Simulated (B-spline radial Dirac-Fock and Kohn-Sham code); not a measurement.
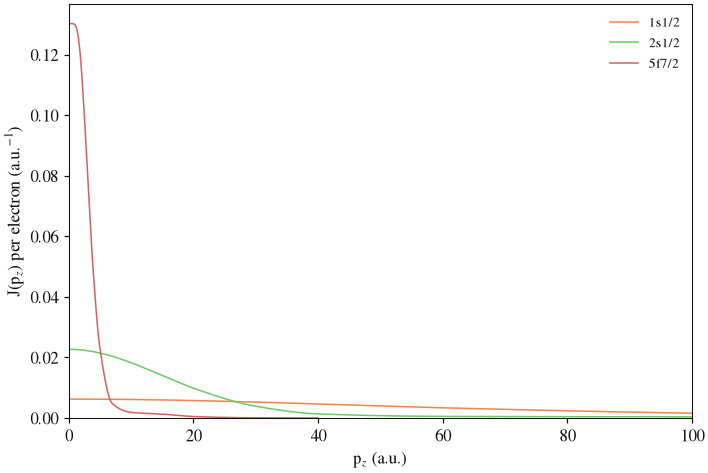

Compton profiles of the subshells 1s1/2, 2s1/2 and 5f7/2, per electron. The figure is for No³⁺ in the configuration [Rn] 5f12 7s1, which is not the ground configuration. Level of theory: the impulse approximation on Dirac–Fock orbitals (average of configuration); calculated with a B-spline radial code. Open shells are averaged over j.

Q: Which of them has the largest mean momentum?

A: 1s1/2, ⟨p⟩ = 138 a.u.

Q: Which of the subshells shown has the highest J(0), and what does that say?

A: 5f7/2, J(0) = 0.130 a.u.⁻¹. J(0) is half the mean of 1/p, so of those shown it has the most weight at low momentum.
